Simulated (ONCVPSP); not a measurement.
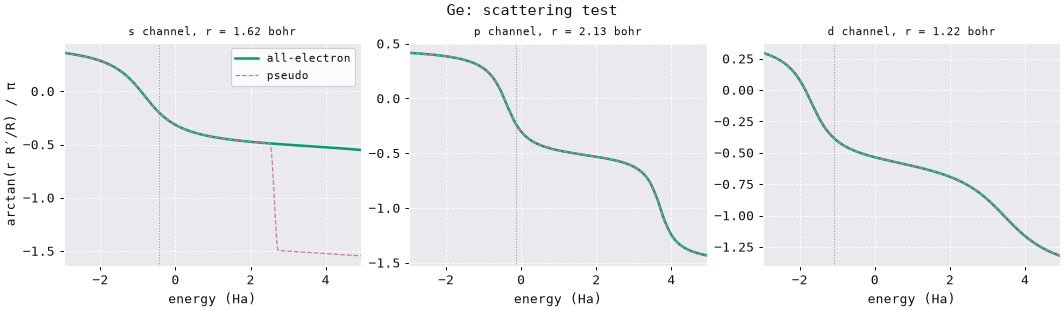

**Figure 1.** Unwrapped phase arctan(r R′/R) in units of π against energy, all-electron (solid) and pseudo (dashed); the pseudo phase is matched to the all-electron one at the reference energy. Here R(r) is the radial function. A near-vertical step is a level narrower than the spacing of the points behind the curves. The dotted line marks the reference energy of the channel. Not drawn: f: not judged.

- Ghost states: Going away from the reference energies, the phases part by more than π/2 in: s at about 2.6 Ha (above its reference energy, pseudo phase lower, at the flagged ghost). Such a step is either a state that only one of the two atoms has or an ordinary level shifted in energy. The separate test gives: no bound ghost flagged; GHOST(+) flagged for s at 70.3 eV, p at 180.5 eV.
- Range over which the phases agree within 0.05 rad: s: up to about 2.6 Ha; p: over the whole range drawn; d: over the whole range drawn.

## Ge: pseudopotential generation

- system: germanium (Ge, Z = 32), core [Ar], reference valence 3d10 4s2 4p2, valence charge 14.
- method: ONCV potential, PBE, scalar-relativistic, made with ONCVPSP 4.0.1

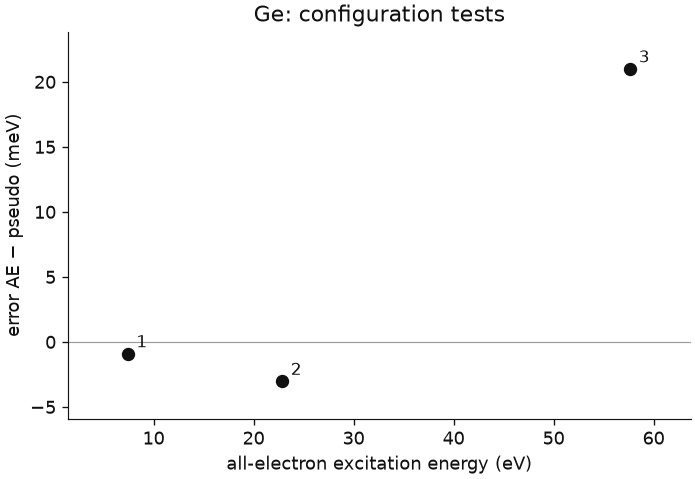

**Figure 2.** Errors, all-electron minus pseudo, of the energies of valence configurations relative to the unpolarised reference 3d10 4s2 4p2. Points: 1 = 3d10 4s2 4p1; 2 = 3d10 4s2 4p0; 3 = 3d10 4s1 4p0. Not all tests gave a result: 1 of 4 tests not solved.

- Worst configuration: 3d10 4s1 4p0 (charge +3): the error is +21 meV on an all-electron energy of +57.68 eV relative to the reference, or 0.036 %.
- Errors in meV: 3d10 4s2 4p1: -0.9; 3d10 4s2 4p0: -3.0; 3d10 4s1 4p0: +21.

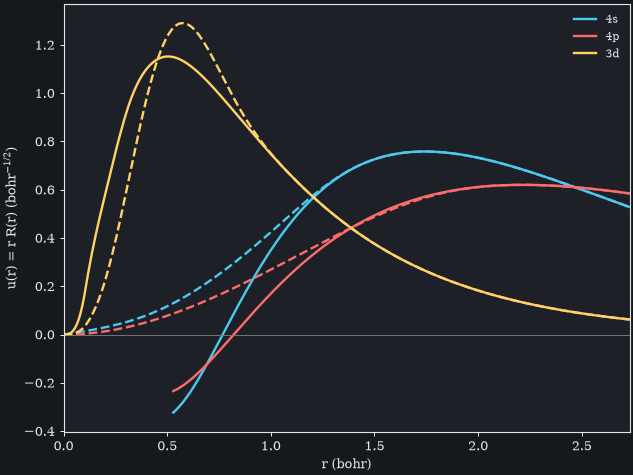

**Figure 3.** All-electron valence functions (solid) with their pseudo partners (dashed). The innermost oscillations of some all-electron curves aren't drawn. Reference configuration 3d10 4s2 4p2.

- Matching radii: 4s at 1.60 bohr; 4p at 2.10 bohr; 3d at 1.20 bohr. The curves merge smoothly, so the plot gives these only roughly.
- Nodes of the pseudo-waves: 4s has no node; 4p has no node; 3d has no node.

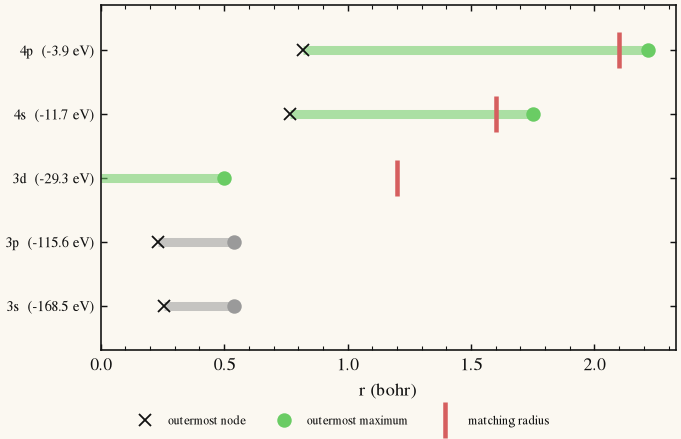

**Figure 4.** Outer shells of the all-electron reference atom: each bar runs from the outermost node (or the nucleus) to the outermost maximum of u(r); the tick is the radius chosen for the pseudo-wave. Shells without a tick have no pseudo-wave of their own. Levels, nodes and maxima are from ld1.x, scalar-relativistic.

- Radii against the shells: 3d: 1.20 bohr, outside the maximum; 4s: 1.60 bohr, between node and maximum; 4p: 2.10 bohr, between node and maximum.

These pictures come from the run below.

### Input
```
# ATOM AND REFERENCE CONFIGURATION
# atsym  z   nc   nv     iexc    psfile
  Ge 32.00    5    3        4      upf
#
#   n    l    f
    1    0    2.00
    2    0    2.00
    2    1    6.00
    3    0    2.00
    3    1    6.00
    3    2   10.00
    4    0    2.00
    4    1    2.00
#
# PSEUDOPOTENTIAL AND OPTIMIZATION
# lmax
    2
#
#   l,   rc,      ep,       ncon, nbas, qcut
    0    1.60    0.00    5    9    3.70
    1    2.10    0.00    3    5    3.60
    2    1.20    0.00    5   10   14.50
#
# LOCAL POTENTIAL
# lloc, lpopt,  rc(5),   dvloc0
    4    5    0.95    6.00
#
# VANDERBILT-KLEINMAN-BYLANDER PROJECTORs
# l, nproj, debl
    0    2    2.50
    1    3    1.20
    2    2    1.20
#
# MODEL CORE CHARGE
# icmod, fcfact, rcfact
    0    0.00    0.00
#
# LOG DERIVATIVE ANALYSIS
# epsh1, epsh2, depsh
   -3.00    5.00    0.02
#
# OUTPUT GRID
# rlmax, drl
    6.00    0.01
#
# TEST CONFIGURATIONS
# ncnf
    4
# nvcnf
#   n    l    f
    3
    3    2   10.00
    4    0    2.00
    4    1    1.00
#
    3
    3    2   10.00
    4    0    2.00
    4    1    0.00
#
    3
    3    2   10.00
    4    0    1.00
    4    1    0.00
#
    3
    3    2   10.00
    4    0    0.00
    4    1    0.00
#
```

Run as:
```bash
oncvpsp.x < Ge.dat > Ge.out
```

### Output (extracts)
```
ONCVPSP  (Optimized Norm-Conservinng Vanderbilt PSeudopotential)
scalar-relativistic version 4.0.1

#   n    l    f        energy (Ha)
    1    0    2.00    -4.0281571E+02
    2    0    2.00    -5.0412488E+01
    2    1    6.00    -4.4051811E+01
    3    0    2.00    -6.1919266E+00
    3    1    6.00    -4.2489733E+00
    3    2   10.00    -1.0771536E+00
    4    0    2.00    -4.3112376E-01
    4    1    2.00    -1.4315416E-01

Reference configufation results
  iterations    25
  all-electron total energy (Ha)   -2.09883316D+03

Begin loop to  construct optimized pseudo wave functions
and semi-local pseudopoentials for all angular momenta

   Wellstate for l =  0  n =  6
     eigenvalue =   2.0689
     asymptotic potential =   2.5689
     half-point radius =  3.7845

Calculating optimized projector #   1

 for l=   0

    Fraction of norm inside rc  0.277355
    Optimizing pswf for qcut=   3.71 a_B^-1,  ecut=   6.87 Ha
    Residual kinetic energy error=  3.62D-03 Ha

    Energy error per electron        Cutoff
         Ha          eV             Ha
         0.01000     0.27211        5.56
         0.00100     0.02721       12.39
         0.00010     0.00272       33.27
         0.00001     0.00027       60.37

Calculating optimized projector #   2

 for l=   0

    Fraction of norm inside rc  0.098667
    Optimizing pswf for qcut=   3.71 a_B^-1,  ecut=   6.87 Ha
    Residual kinetic energy error=  2.02D-02 Ha

    Energy error per electron        Cutoff
         Ha          eV             Ha
         0.01000     0.27211        9.54
         0.00100     0.02721       90.14
         0.00010     0.00272      113.29
         0.00001     0.00027      124.79

   Wellstate for l =  1  n =  5
     eigenvalue =   1.0568
     asymptotic potential =   1.5568
     half-point radius =  3.5923

   Wellstate for l =  1  n =  6
     eigenvalue =   2.2568
     asymptotic potential =   2.7568
     half-point radius =  3.9578

Calculating optimized projector #   1

 for l=   1

    Fraction of norm inside rc  0.286978
    Optimizing pswf for qcut=   3.59 a_B^-1,  ecut=   6.45 Ha
    Residual kinetic energy error=  3.24D-04 Ha

    Energy error per electron        Cutoff
         Ha          eV             Ha
         0.01000     0.27211        1.79
         0.00100     0.02721        3.07
         0.00010     0.00272       12.67
         0.00001     0.00027       21.84

Calculating optimized projector #   2

 for l=   1

    Fraction of norm inside rc  0.261271
    Optimizing pswf for qcut=   3.59 a_B^-1,  ecut=   6.45 Ha
    Residual kinetic energy error=  2.10D-03 Ha

    Energy error per electron        Cutoff
         Ha          eV             Ha
         0.01000     0.27211        3.98
         0.00100     0.02721        7.20
         0.00010     0.00272       15.65
         0.00001     0.00027       25.62

Calculating optimized projector #   3

 for l=   1

    Fraction of norm inside rc  0.135599
    Optimizing pswf for qcut=   3.59 a_B^-1,  ecut=   6.45 Ha
    Residual kinetic energy error=  9.90D-03 Ha

    Energy error per electron        Cutoff
         Ha          eV             Ha
         0.01000     0.27211        6.38
         0.00100     0.02721        9.25
         0.00010     0.00272       26.60
         0.00001     0.00027       34.52

   Wellstate for l =  2  n =  4
     eigenvalue =   0.1228
     asymptotic potential =   0.6228
     half-point radius = 11.0579

Calculating optimized projector #   1

 for l=   2

    Fraction of norm inside rc  0.885827
    Optimizing pswf for qcut=  14.51 a_B^-1,  ecut= 105.24 Ha
    Residual kinetic energy error=  3.01D-06 Ha

    Energy error per electron        Cutoff
         Ha          eV             Ha
         0.01000     0.27211       72.27
         0.00100     0.02721       84.27
         0.00010     0.00272       93.15
         0.00001     0.00027      101.25

Calculating optimized projector #   2

 for l=   2

    Fraction of norm inside rc  0.006496
    Optimizing pswf for qcut=  14.51 a_B^-1,  ecut= 105.24 Ha
    Residual kinetic energy error=  1.06D-07 Ha

    Energy error per electron        Cutoff
         Ha          eV             Ha
         0.01000     0.27211       41.45
         0.00100     0.02721       61.70
         0.00010     0.00272       76.70
         0.00001     0.00027       88.37

Construct Vanderbilt / Kleinmman-Bylander projectors

B matrix Hermiticity error, ll=   0
   1   2   -1.4591E-04

  Orthonormal projector coefficients  1.3110E+01  2.6533E+00

B matrix Hermiticity error, ll=   1
   1   2    6.0934E-05
   1   3   -1.0290E-04
   2   3    7.4234E-05

  Orthonormal projector coefficients  5.8804E+00  1.8748E+00  3.7203E-01

B matrix Hermiticity error, ll=   2
   1   2    5.3272E-05

  Orthonormal projector coefficients -2.0454E+01 -6.3005E+00

Pseudoatom total energy  -90.097853

Diagnostic tests using Vanderbilt-Kleinman-Bylander pseudopotentials
  1 or more projectors used as specified by nproj input data

   l    rcore       rmatch      e in        delta e   norm test  slope test

   0   1.6044450   1.6531594  -0.4311238  -0.0000018   1.0000272   0.9999989
   0   1.6044450   1.6531594   2.0688762   0.0000006   1.0005455   1.0005455

   1   2.1000709   2.1638337  -0.1431542   0.0000102   1.0000390   0.9987584
   1   2.1000709   2.1638337   1.0568458   0.0000172   1.0001533   1.0001533
   1   2.1000709   2.1638337   2.2568458   0.0000139   1.0001698   1.0001698

   2   1.2039869   1.2405425  -1.0771536  -0.0000091   1.0002065   1.0002287
   2   1.2039869   1.2405425   0.1228464   0.0000038   1.0003378   1.0003378

 Testing for bound ghosts
   n   l    E NL Schr. Eq   E Basis Diag.   E Cutoff

   1   0       -0.431126       -0.420249    134.64

   2   1       -0.143144       -0.132812     34.64

   3   2       -1.077163       -1.076691    382.89

 Testing for highly-localized positive-energy ghosts
       l    <radius>/rc     E Basis Diag.   E Cutoff

       0        0.253388        2.584420    134.64  WARNING - GHOST(+)

       1        0.999585        6.633704     34.64  WARNING - GHOST(+)

Test configuration 0

   n   l     f        eae           eps        diff
   1   0  2.0000 -402.81570560
   2   0  2.0000  -50.41248757
   2   1  6.0000  -44.05181077
   3   0  2.0000   -6.19192659
   3   1  6.0000   -4.24897334
   3   2 10.0000   -1.07715362   -1.07716269   -9.07D-06
   4   0  2.0000   -0.43112376   -0.43112557   -1.81D-06
   4   1  2.0000   -0.14315416   -0.14314394    1.02D-05

    Total energies and differences
      AE_ref= -2.09883316D+03  AE_tst= -2.09883316D+03  dif=  0.00D+00
      PS_ref= -9.00978533D+01  PS_tst= -9.00978533D+01  dif=  2.61D-11
      PSP excitation error= -2.61D-11

Test configuration 1

   n   l     f        eae           eps        diff
   1   0  2.0000 -403.15060002
   2   0  2.0000  -50.74465659
   2   1  6.0000  -44.38432619
   3   0  2.0000   -6.52362329
   3   1  6.0000   -4.58069972
   3   2 10.0000   -1.40818962   -1.40712183    1.07D-03
   4   0  2.0000   -0.72980429   -0.72983810   -3.38D-05
   4   1  1.0000   -0.41315242   -0.41316469   -1.23D-05

    Total energies and differences
      AE_ref= -2.09883316D+03  AE_tst= -2.09855959D+03  dif=  2.74D-01
      PS_ref= -9.00978533D+01  PS_tst= -8.98242490D+01  dif=  2.74D-01
      PSP excitation error= -3.41D-05

Test configuration 2

   n   l     f        eae           eps        diff
   1   0  2.0000 -403.55957955
   2   0  2.0000  -51.14734444
   2   1  6.0000  -44.78776752
   3   0  2.0000   -6.92516083
   3   1  6.0000   -4.98220147
   3   2 10.0000   -1.80786425   -1.80470932    3.15D-03
   4   0  2.0000   -1.07491036   -1.07481135    9.90D-05

    Total energies and differences
      AE_ref= -2.09883316D+03  AE_tst= -2.09799220D+03  dif=  8.41D-01
      PS_ref= -9.00978533D+01  PS_tst= -8.92567881D+01  dif=  8.41D-01
      PSP excitation error= -1.12D-04

Test configuration 3

   n   l     f        eae           eps        diff
   1   0  2.0000 -404.08879965
   2   0  2.0000  -51.66384468
   2   1  6.0000  -45.30535013
   3   0  2.0000   -7.44173834
   3   1  6.0000   -5.49827965
   3   2 10.0000   -2.31871468   -2.31064079    8.07D-03
   4   0  1.0000   -1.48670540   -1.48421446    2.49D-03

    Total energies and differences
      AE_ref= -2.09883316D+03  AE_tst= -2.09671363D+03  dif=  2.12D+00
      PS_ref= -9.00978533D+01  PS_tst= -8.79791015D+01  dif=  2.12D+00
      PSP excitation error=  7.71D-04

Test configuration 4

psatom: WARNING lschvkbb convergence error n,l,iter=   2   1   4
ea(ii),et,emin,emax -1.558336E-01 -1.714169E-01 -1.714169E-01 -1.714169E-01
run_config: WARNING for fully non-local PS atom, stg. 1
 WARNING no output for configuration 5
```

### Key numbers

- outcome: generated, with a spurious state above the valence levels
- cutoffs needed: 84 Ha and 93 Ha (the cutoffs at which the residual kinetic energy of the hardest occupied pseudo-wave falls to 1 and 0.1 mHa per electron)
- ghost test: no bound ghost flagged; GHOST(+) flagged for s at 70.3 eV, p at 180.5 eV
- configuration tests: 1 of 4 tests not solved
- largest excitation error among the tests solved: +21 meV (all-electron minus pseudo) for 3d10 4s1 4p0
- clearest signs, in the scattering phases, of states that the all-electron atom lacks: s near 2.6 Ha
- range over which the phases arctan(r R′/R) at the test radius agree within 0.05 rad (a looser test near the poles than one of phase shifts): s: up to about 2.6 Ha; p: over the whole range computed; d: over the whole range computed; f: not judged, local potential alone
- hardware: 1 CPU thread, shared host
- wall time: 5 s

### Remarks

The scattering phases show an s state near 2.6 Ha, 3.0 Ha above the channel's reference energy, that the all-electron atom lacks; it spoils states at that energy. Warnings of the program, in the generation or the tests: psatom: WARNING lschvkbb convergence error n,l,iter= 2 1 4.
